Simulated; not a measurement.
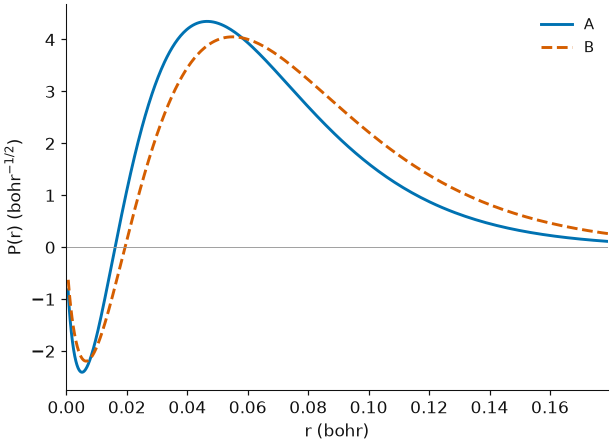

Two nuclei with the same 14 electrons, [Ne] 3s2 3p2 (3p1/2: 2), were computed: Po⁷⁰⁺; Pu⁸⁰⁺. All numbers are computed, not measured: Dirac Kohn-Sham, PBE, spin-unpolarised, spherical densities, finite nucleus (the in-house radial solver).

The plot shows P(r) = r R(r) of the 2s orbital in both runs (large components where relativistic).

> Assign A and B.

A is Pu⁸⁰⁺ (⟨r⟩ = 0.0541 bohr, eigenvalue −30.39 keV); B is Po⁷⁰⁺ (⟨r⟩ = 0.0640 bohr, eigenvalue −22.77 keV). The larger nuclear charge pulls the orbital in.

Run times: two timed runs behind this needed 0.06 s of wall time each, on one thread (processor not recorded).
